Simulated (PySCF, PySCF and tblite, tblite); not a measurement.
# C7H13Cl: a path driven as ring inversion, and NMR exchange

How fast is ring inversion in C7H13Cl (`C[C@@H]1CCC[C@H](Cl)C1`), and when do the exchanging lines merge?

Computed with tblite 0.8.0 (tight binding) and PySCF 2.14.0 (DFT, with response routines of our own); each step states its level. Atoms count from 0 throughout.

## 1. The molecule as given

21 atoms, charge 0, multiplicity 1; geometry from: force field or distance geometry start.

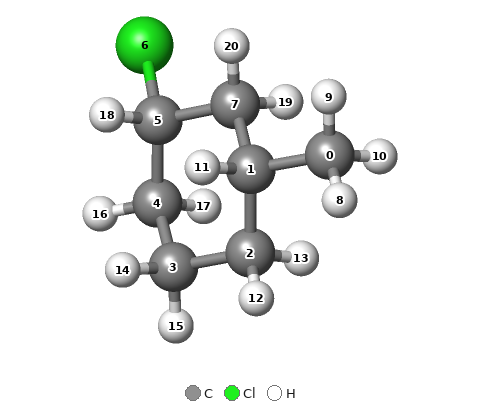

The starting geometry (carbon grey, chlorine green, hydrogen white), atoms numbered.

## 2. GFN2-xTB relaxation, start minimum

Job settings and geometry (Å):

```
{"job": {"xc": "GFN2-xTB", "basis": "xTB", "kind": "relax"}, "charge": 0, "multiplicity": 1}
C      2.387800     0.413500    -0.381500
C      0.976900     0.276400     0.209600
C      0.540100    -1.198600     0.197900
C     -0.885800    -1.352700     0.733500
C     -1.882200    -0.467900     0.014900
C     -1.441000     0.994800     0.033800
Cl    -2.582800     2.000200    -0.901200
C     -0.016500     1.170200    -0.519200
H      3.107600    -0.198200     0.170200
H      2.711800     1.456100    -0.329200
H      2.394400     0.099700    -1.431200
H      1.025200     0.598100     1.267700
H      1.215600    -1.806800     0.796700
H      0.571000    -1.579900    -0.835700
H     -0.897100    -1.106800     1.813300
H     -1.197200    -2.406400     0.664200
H     -2.868700    -0.567400     0.473400
H     -1.976900    -0.818700    -1.029700
H     -1.468400     1.370500     1.072900
H     -0.006400     0.919600    -1.587400
H      0.283900     2.221200    -0.433500
```

On the command line:

```console
> OMP_NUM_THREADS=1 python ens_run.py task.json out
```

One launch serves the whole session.

Output:

```text
step      E/eV     max force
  0    -712.91631    0.925
  1    -712.94854    0.318
  2    -712.95373    0.171
  3    -712.96004    0.135
  4    -712.96181    0.105
  5    -712.96405    0.089
  6    -712.96528    0.084
  7    -712.96649    0.098
  8    -712.96750    0.094
  9    -712.96859    0.083
 10    -712.96955    0.072
 11    -712.97040    0.088
 12    -712.97116    0.102
 13    -712.97191    0.082
 14    -712.97255    0.064
 15    -712.97296    0.045
 16    -712.97321    0.050
 17    -712.97341    0.041
 18    -712.97358    0.032
 19    -712.97371    0.026
 20    -712.97382    0.029
 21    -712.97391    0.028
 22    -712.97400    0.025
 23    -712.97407    0.021
 24    -712.97415    0.026
 25    -712.97424    0.032
 26    -712.97433    0.033
 27    -712.97439    0.019
 28    -712.97443    0.017
 29    -712.97447    0.015
 30    -712.97450    0.020
 31    -712.97452    0.013
 32    -712.97453    0.009
 33    -712.97454    0.009
 34    -712.97455    0.010
 35    -712.97456    0.007
 36    -712.97457    0.005
 37    -712.97457    0.005
 38    -712.97458    0.006
 39    -712.97458    0.006
 40    -712.97458    0.004
 41    -712.97459    0.004
 42    -712.97459    0.004
 43    -712.97459    0.004
 44    -712.97459    0.004
 45    -712.97460    0.003
 46    -712.97460    0.004
 47    -712.97460    0.005
 48    -712.97461    0.007
 49    -712.97462    0.006
 50    -712.97462    0.006
 51    -712.97463    0.005
 52    -712.97463    0.004
 53    -712.97463    0.003
 54    -712.97463    0.002
```

The energy fell by 0.058 eV, and the atoms moved 0.04 Å (root mean square).

## 3. Relaxed scan, ring torsion 5 driven

Job settings and geometry (Å):

```
{"job": {"xc": "GFN2-xTB", "basis": "xTB", "coordinate": [["t", [5, 7, 1, 2], 1.0]], "kind": "drive"}, "charge": 0, "multiplicity": 1}
C      2.378124     0.423281    -0.362286
C      0.978976     0.266447     0.225680
C      0.524095    -1.192822     0.179735
C     -0.879532    -1.346213     0.757521
C     -1.872750    -0.469344    -0.002814
C     -1.415776     0.979373     0.054373
Cl    -2.572268     2.009339    -0.853726
C     -0.023517     1.140890    -0.534173
H      3.092415    -0.185411     0.187246
H      2.701112     1.460418    -0.312968
H      2.390086     0.109522    -1.403805
H      1.000140     0.591455     1.272279
H      1.224167    -1.813569     0.742340
H      0.530237    -1.537984    -0.856537
H     -0.872931    -1.057238     1.811042
H     -1.195845    -2.388933     0.698713
H     -2.870714    -0.563822     0.428708
H     -1.923215    -0.788651    -1.045822
H     -1.441143     1.347287     1.084059
H     -0.041317     0.844784    -1.585304
H      0.280736     2.188135    -0.484732
```

Output:

```text
point  coordinate     E/eV
  0     43.800     -712.92098
  1     29.900     -712.79705
  2     15.600     -712.65288
  3      0.700     -712.53632
  4    -14.400     -712.50068
  5    -29.300     -712.55616
  6    -43.500     -712.64054
  7    -57.100     -712.67443
```

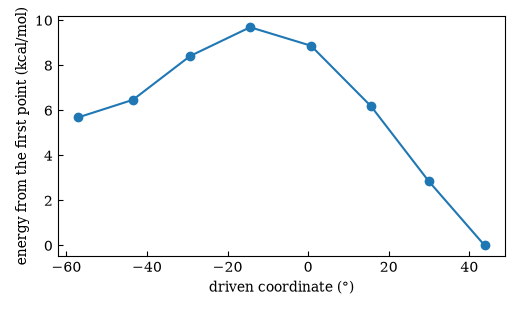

Energy along the scan.

## 4. Relaxed scan, ring torsion 2 driven

Job settings and geometry (Å):

```
{"job": {"xc": "GFN2-xTB", "basis": "xTB", "coordinate": [["t", [2, 3, 4, 5], 1.0]], "kind": "drive"}, "charge": 0, "multiplicity": 1}
C      1.668102     0.222505    -1.134360
C      1.133354     0.264800     0.296405
C      0.645476    -1.121434     0.769341
C     -0.877805    -1.214404     0.873506
C     -1.530268    -0.533801    -0.324878
C     -1.273868     0.970443    -0.262254
Cl    -1.283568     1.650956    -1.926287
C      0.030155     1.315400     0.457609
H      2.513573    -0.459775    -1.198027
H      2.005120     1.210795    -1.439814
H      0.908036    -0.105604    -1.836126
H      1.963993     0.578988     0.938846
H      1.080188    -1.359430     1.741699
H      0.996576    -1.876768     0.064349
H     -1.228267    -0.742004     1.793155
H     -1.175627    -2.263433     0.909114
H     -2.604352    -0.725404    -0.343610
H     -1.105569    -0.949266    -1.239527
H     -2.102006     1.478388     0.239656
H      0.392883     2.283202     0.107828
H     -0.194625     1.418836     1.522004
```

Output:

```text
point  coordinate     E/eV
  0    -54.400     -712.62462
  1    -40.400     -712.53686
  2    -26.200     -712.47422
  3    -12.000     -712.44684
  4      2.300     -712.46435
  5     16.800     -712.54885
  6     30.900     -712.67150
  7     44.500     -712.78779
  8     57.500     -712.84513
```

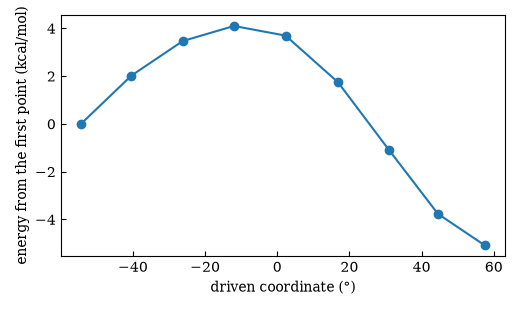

Energy along the scan.

## 5. Nudged elastic band, leg 1

Job settings and geometry (Å):

```
{"job": {"xc": "GFN2-xTB", "basis": "xTB", "kind": "neb"}, "charge": 0, "multiplicity": 1}
C      2.378124     0.423281    -0.362286
C      0.978976     0.266447     0.225680
C      0.524095    -1.192822     0.179735
C     -0.879532    -1.346213     0.757521
C     -1.872750    -0.469344    -0.002814
C     -1.415776     0.979373     0.054373
Cl    -2.572268     2.009339    -0.853726
C     -0.023517     1.140890    -0.534173
H      3.092415    -0.185411     0.187246
H      2.701112     1.460418    -0.312968
H      2.390086     0.109522    -1.403805
H      1.000140     0.591455     1.272279
H      1.224167    -1.813569     0.742340
H      0.530237    -1.537984    -0.856537
H     -0.872931    -1.057238     1.811042
H     -1.195845    -2.388933     0.698713
H     -2.870714    -0.563822     0.428708
H     -1.923215    -0.788651    -1.045822
H     -1.441143     1.347287     1.084059
H     -0.041317     0.844784    -1.585304
H      0.280736     2.188135    -0.484732
```

Output:

```text
image   E - E0 / eV
  0       0.0000
  1       0.0910
  2       0.2871
  3       0.4488
  4       0.4596
  5       0.3522
  6       0.2992
```

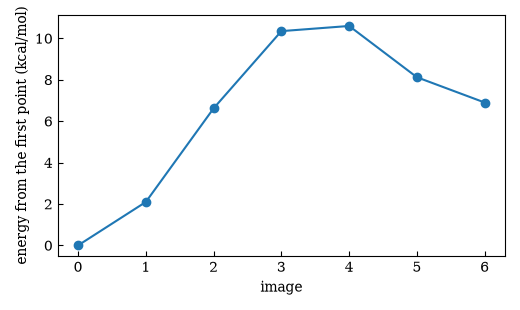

Energy along the band.

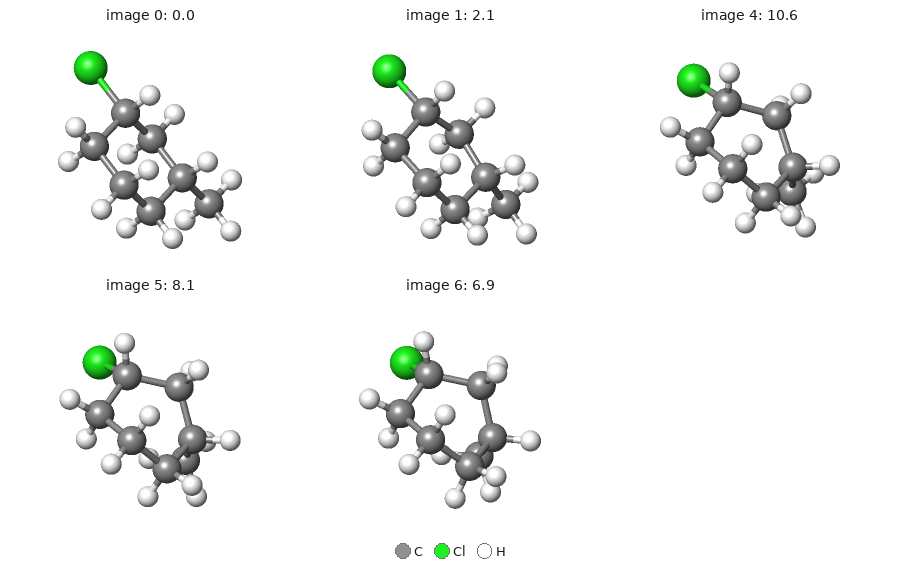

Images along the band, with energies in kcal/mol.

## 6. Saddle search, leg 1

Job settings and geometry (Å):

```
{"job": {"xc": "GFN2-xTB", "basis": "xTB", "kind": "saddle"}, "charge": 0, "multiplicity": 1}
C      1.990985     0.259575    -0.936602
C      1.101850     0.256940     0.306910
C      0.593910    -1.175778     0.567206
C     -0.891908    -1.243867     0.887668
C     -1.652404    -0.564008    -0.243685
C     -1.425331     0.935294    -0.150684
Cl    -1.939228     1.693042    -1.701083
C      0.012285     1.351504     0.196916
H      2.789830    -0.470568    -0.825737
H      2.444792     1.236647    -1.087727
H      1.410856     0.007048    -1.821450
H      1.730709     0.549205     1.155040
H      1.171539    -1.629828     1.374070
H      0.763750    -1.776571    -0.329328
H     -1.106842    -0.745668     1.834717
H     -1.199896    -2.286793     0.975282
H     -2.722136    -0.773776    -0.189515
H     -1.286117    -0.938244    -1.201016
H     -2.107605     1.355691     0.593138
H      0.347905     2.071563    -0.550471
H     -0.026943     1.888590     1.146352
```

Output:

```text
step      E/eV     max force
  0    -712.51506   0.0415
  1    -712.50550   0.0493
  2    -712.50044   0.1040
  3    -712.50314   0.0161
  4    -712.50122   0.0281
  5    -712.50110   0.0150
  6    -712.50111   0.0000
lowest wavenumbers (cm-1): -114.8 22.5 256.0 266.6 282.5 328.3
```

Point group C1; 1 imaginary mode, 115i cm⁻¹, carried by C0, C7, Cl6, H20. Steps downhill from it reached both ends.

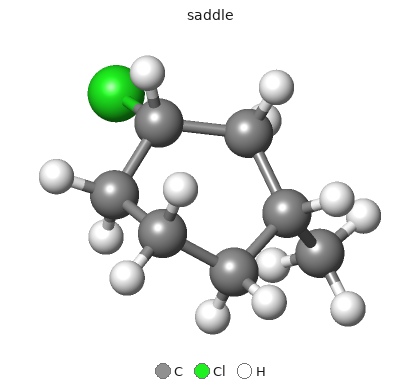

The saddle point.

## 7. Nudged elastic band, leg 2

Job settings and geometry (Å):

```
{"job": {"xc": "GFN2-xTB", "basis": "xTB", "kind": "neb"}, "charge": 0, "multiplicity": 1}
C      1.668102     0.222505    -1.134360
C      1.133354     0.264800     0.296405
C      0.645476    -1.121434     0.769341
C     -0.877805    -1.214404     0.873506
C     -1.530268    -0.533801    -0.324878
C     -1.273868     0.970443    -0.262254
Cl    -1.283568     1.650956    -1.926287
C      0.030155     1.315400     0.457609
H      2.513573    -0.459775    -1.198027
H      2.005120     1.210795    -1.439814
H      0.908036    -0.105604    -1.836126
H      1.963993     0.578988     0.938846
H      1.080188    -1.359430     1.741699
H      0.996576    -1.876768     0.064349
H     -1.228267    -0.742004     1.793155
H     -1.175627    -2.263433     0.909114
H     -2.604352    -0.725404    -0.343610
H     -1.105569    -0.949266    -1.239527
H     -2.102006     1.478388     0.239656
H      0.392883     2.283202     0.107828
H     -0.194625     1.418836     1.522004
```

Output:

```text
image   E - E0 / eV
  0       0.0000
  1       0.0633
  2       0.1670
  3       0.2279
  4       0.1318
  5      -0.0681
  6      -0.1707
```

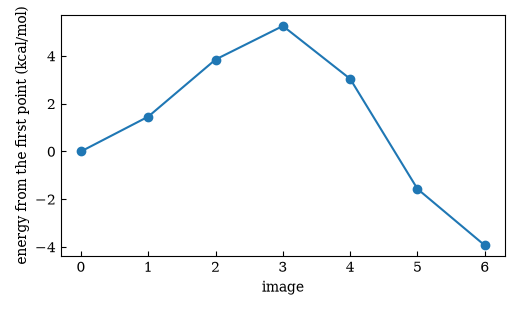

Energy along the band.

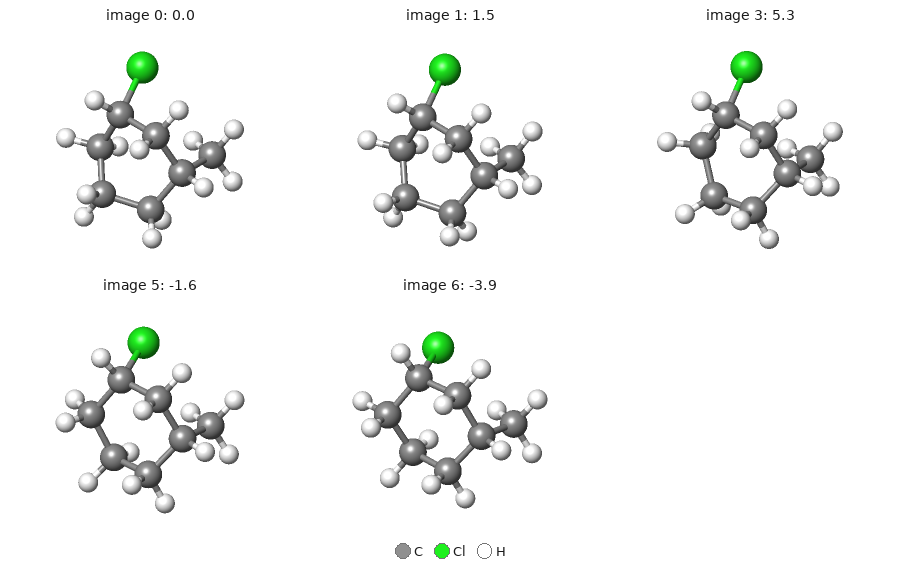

Images along the band, with energies in kcal/mol.

## 8. Saddle search, leg 2

Job settings and geometry (Å):

```
{"job": {"xc": "GFN2-xTB", "basis": "xTB", "kind": "saddle"}, "charge": 0, "multiplicity": 1}
C      1.530149    -0.003550    -1.149761
C      1.169916     0.294540     0.301205
C      0.630361    -0.923819     1.045738
C     -0.697519    -1.439257     0.478457
C     -1.592827    -0.415345    -0.255658
C     -1.218043     1.073683    -0.175537
Cl    -1.282576     1.767358    -1.842015
C      0.134413     1.407424     0.446415
H      2.345927    -0.722562    -1.192568
H      1.850406     0.907992    -1.648700
H      0.685398    -0.409058    -1.695894
H      2.081928     0.628134     0.811087
H      0.494828    -0.641547     2.092579
H      1.363327    -1.732080     1.020438
H     -1.266584    -1.878478     1.299342
H     -0.483866    -2.248357    -0.221216
H     -2.614186    -0.521972     0.113400
H     -1.623005    -0.692501    -1.310211
H     -1.995143     1.626351     0.358289
H      0.508022     2.335243     0.010780
H     -0.020925     1.587802     1.513830
```

Output:

```text
step      E/eV     max force
  0    -712.44745   0.0162
  1    -712.45072   0.0942
  2    -712.44900   0.0164
  3    -712.45078   0.0381
  4    -712.44970   0.0076
  5    -712.45068   0.0149
  6    -712.45158   0.0071
  7    -712.45267   0.0145
  8    -712.45365   0.0150
  9    -712.45450   0.0173
 10    -712.45522   0.0187
 11    -712.45582   0.0103
 12    -712.45626   0.0277
 13    -712.45608   0.0036
lowest wavenumbers (cm-1): -134.5 45.5 177.4 211.9 278.9 293.7
```

Point group C1; 1 imaginary mode, 134i cm⁻¹, carried by C4, H16, H17, C3. It was not shown to link both ends.

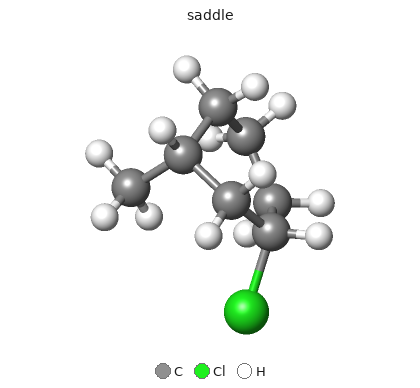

The saddle point.

## 9. Shieldings, start: PBE0/pcSseg-1

Job settings and geometry (Å):

```
{"job": {"kind": "nmr", "xc": "PBE0", "basis": "pcSseg-1", "pop": false}, "charge": 0, "multiplicity": 1}
C      2.378124     0.423281    -0.362286
C      0.978976     0.266447     0.225680
C      0.524095    -1.192822     0.179735
C     -0.879532    -1.346213     0.757521
C     -1.872750    -0.469344    -0.002814
C     -1.415776     0.979373     0.054373
Cl    -2.572268     2.009339    -0.853726
C     -0.023517     1.140890    -0.534173
H      3.092415    -0.185411     0.187246
H      2.701112     1.460418    -0.312968
H      2.390086     0.109522    -1.403805
H      1.000140     0.591455     1.272279
H      1.224167    -1.813569     0.742340
H      0.530237    -1.537984    -0.856537
H     -0.872931    -1.057238     1.811042
H     -1.195845    -2.388933     0.698713
H     -2.870714    -0.563822     0.428708
H     -1.923215    -0.788651    -1.045822
H     -1.441143     1.347287     1.084059
H     -0.041317     0.844784    -1.585304
H      0.280736     2.188135    -0.484732
```

Output:

```text
coarse grid: 17288 points
cycle   1  E = -734.1520861278  dE =  8.475e-01  |g| = 4.287e-01  |ddm| = 3.971e+00
cycle   2  E = -734.1478970864  dE =  4.189e-03  |g| = 4.702e-01  |ddm| = 8.374e-01
cycle   3  E = -734.2029128165  dE = -5.502e-02  |g| = 4.547e-02  |ddm| = 4.315e-01
cycle   4  E = -734.2033341838  dE = -4.214e-04  |g| = 2.014e-02  |ddm| = 7.626e-02
cycle   5  E = -734.2034221068  dE = -8.792e-05  |g| = 4.025e-03  |ddm| = 2.140e-02
cycle   6  E = -734.2034254838  dE = -3.377e-06  |g| = 1.293e-03  |ddm| = 4.500e-03
final grid: 160040 points
cycle   7  E = -734.2538381178  dE = -7.625e-05  |g| = 1.005e-02  |ddm| = 4.225e-02
cycle   8  E = -734.2538251186  dE =  1.300e-05  |g| = 1.227e-02  |ddm| = 2.030e-02
cycle   9  E = -734.2538634643  dE = -3.835e-05  |g| = 1.374e-03  |ddm| = 1.241e-02
cycle  10  E = -734.2538638509  dE = -3.865e-07  |g| = 3.410e-04  |ddm| = 1.904e-03
cycle  11  E = -734.2538638775  dE = -2.665e-08  |g| = 7.913e-05  |ddm| = 3.411e-04
cycle  12  E = -734.2538638789  dE = -1.363e-09  |g| = 2.540e-05  |ddm| = 1.013e-04
cycle  13  E = -734.2538638790  dE = -1.496e-10  |g| = 4.194e-06  |ddm| = 2.626e-05
converged SCF energy = -734.2538638790

GIAO shielding tensors (ppm)
atom      isotropic    diamagn.    paramagn.     s11        s22        s33       span
  0 C      162.212     245.090     -82.878    144.950    152.621    189.065     44.115
  1 C      149.851     246.869     -97.017    145.318    150.835    153.400      8.082
  2 C      149.649     247.833     -98.185    139.728    149.335    159.884     20.155
  3 C      156.895     246.916     -90.020    151.686    156.393    162.607     10.920
  4 C      145.718     247.017    -101.299    133.534    143.041    160.578     27.044
  5 C      122.315     243.668    -121.353     92.484    118.437    156.024     63.540
  6 Cl     761.649    1145.776    -384.128    554.963    662.064   1067.919    512.956
  7 C      137.161     247.681    -110.519    117.425    130.582    163.477     46.051
  8 H       30.568      28.891       1.677     25.967     27.993     37.745     11.778
  9 H       30.605      28.902       1.702     25.971     28.217     37.627     11.656
 10 H       30.980      29.575       1.406     27.252     29.174     36.516      9.264
 11 H       30.515      32.859      -2.344     26.823     29.750     34.972      8.149
 12 H       30.145      31.363      -1.218     25.085     29.106     36.244     11.159
 13 H       30.994      31.884      -0.890     27.474     29.891     35.616      8.142
 14 H       30.441      30.853      -0.412     26.523     28.474     36.326      9.804
 15 H       29.888      29.383       0.505     24.421     27.807     37.435     13.014
 16 H       29.559      29.413       0.146     24.332     29.167     35.178     10.846
 17 H       30.361      30.168       0.193     26.759     29.819     34.504      7.745
 18 H       28.068      30.081      -2.013     23.111     29.823     31.271      8.160
 19 H       30.629      31.478      -0.849     27.075     31.450     33.362      6.287
 20 H       29.600      31.349      -1.749     24.306     30.708     33.785      9.480
```

Run time: 28 s. Hardware: 1 thread of Intel Xeon 6975P-C, shared host; peak memory 0.97 GiB.

Key values: HOMO -8.10 eV, LUMO 0.93 eV; dipole 2.51 D.

## 10. Shieldings, saddle of leg 2: PBE0/pcSseg-1

Job settings and geometry (Å):

```
{"job": {"kind": "nmr", "xc": "PBE0", "basis": "pcSseg-1", "pop": false}, "charge": 0, "multiplicity": 1}
C      1.545102    -0.055388    -1.127439
C      1.171563     0.295435     0.309169
C      0.589453    -0.883592     1.084528
C     -0.648619    -1.459424     0.401615
C     -1.590743    -0.424736    -0.251432
C     -1.241801     1.068516    -0.113317
Cl    -1.508592     1.845752    -1.722825
C      0.158342     1.435340     0.388483
H      2.217323    -0.910658    -1.144484
H      2.050580     0.786570    -1.595505
H      0.667799    -0.290630    -1.720209
H      2.081740     0.627161     0.822955
H      0.332819    -0.538324     2.089051
H      1.334564    -1.674450     1.189509
H     -1.208175    -2.041557     1.135696
H     -0.321056    -2.156796    -0.370434
H     -2.598046    -0.564206     0.144668
H     -1.650115    -0.653648    -1.316144
H     -1.978638     1.558001     0.527895
H      0.524153     2.299573    -0.167701
H      0.072346     1.737062     1.435922
```

Output:

```text
coarse grid: 17288 points
cycle   1  E = -734.1275625568  dE =  8.303e-01  |g| = 4.361e-01  |ddm| = 3.961e+00
cycle   2  E = -734.1190472158  dE =  8.515e-03  |g| = 4.953e-01  |ddm| = 8.660e-01
cycle   3  E = -734.1800577299  dE = -6.101e-02  |g| = 4.718e-02  |ddm| = 4.670e-01
cycle   4  E = -734.1805021745  dE = -4.444e-04  |g| = 1.841e-02  |ddm| = 6.915e-02
cycle   5  E = -734.1805738978  dE = -7.172e-05  |g| = 4.583e-03  |ddm| = 2.000e-02
cycle   6  E = -734.1805784418  dE = -4.544e-06  |g| = 1.081e-03  |ddm| = 4.829e-03
final grid: 160040 points
cycle   7  E = -734.2314819987  dE = -7.766e-05  |g| = 1.005e-02  |ddm| = 4.061e-02
cycle   8  E = -734.2314657134  dE =  1.629e-05  |g| = 1.283e-02  |ddm| = 2.057e-02
cycle   9  E = -734.2315071979  dE = -4.148e-05  |g| = 1.325e-03  |ddm| = 1.269e-02
cycle  10  E = -734.2315075383  dE = -3.404e-07  |g| = 3.604e-04  |ddm| = 1.690e-03
cycle  11  E = -734.2315075684  dE = -3.014e-08  |g| = 8.501e-05  |ddm| = 3.725e-04
cycle  12  E = -734.2315075700  dE = -1.629e-09  |g| = 2.490e-05  |ddm| = 1.035e-04
cycle  13  E = -734.2315075702  dE = -1.462e-10  |g| = 3.998e-06  |ddm| = 2.554e-05
converged SCF energy = -734.2315075702

GIAO shielding tensors (ppm)
atom      isotropic    diamagn.    paramagn.     s11        s22        s33       span
  0 C      167.709     246.852     -79.144    153.156    165.645    184.327     31.171
  1 C      156.437     245.396     -88.959    151.392    155.190    162.730     11.338
  2 C      156.162     246.301     -90.139    142.716    156.984    168.788     26.072
  3 C      169.698     244.872     -75.175    156.849    170.808    181.436     24.587
  4 C      156.435     243.817     -87.382    127.616    162.154    179.535     51.919
  5 C      130.216     242.705    -112.489     98.425    127.488    164.733     66.308
  6 Cl     661.008    1146.445    -485.437    307.095    654.355   1021.574    714.479
  7 C      142.320     245.590    -103.269    127.845    142.889    156.227     28.382
  8 H       30.750      29.639       1.111     26.170     27.962     38.119     11.949
  9 H       30.437      29.249       1.187     26.378     27.731     37.201     10.822
 10 H       30.286      30.022       0.263     26.144     31.087     33.626      7.482
 11 H       29.877      31.214      -1.337     25.958     26.648     37.024     11.066
 12 H       30.488      31.060      -0.572     26.130     28.111     37.222     11.093
 13 H       30.162      30.365      -0.203     25.913     27.628     36.944     11.030
 14 H       30.080      29.221       0.858     24.182     28.354     37.703     13.521
 15 H       29.859      29.986      -0.126     25.802     27.912     35.864     10.062
 16 H       29.176      29.093       0.084     23.276     28.938     35.316     12.040
 17 H       29.560      29.339       0.221     24.234     30.834     33.613      9.378
 18 H       27.421      29.402      -1.981     23.327     26.063     32.873      9.546
 19 H       29.672      30.541      -0.869     25.179     29.846     33.991      8.812
 20 H       29.624      30.762      -1.138     24.950     28.323     35.599     10.649
```

Run time: 28 s. Hardware: 1 thread of Intel Xeon 6975P-C, shared host; peak memory 0.98 GiB.

In short: HOMO -7.98 eV, LUMO 0.56 eV; dipole 2.31 D.

(Part 1 of 2 ends here.)
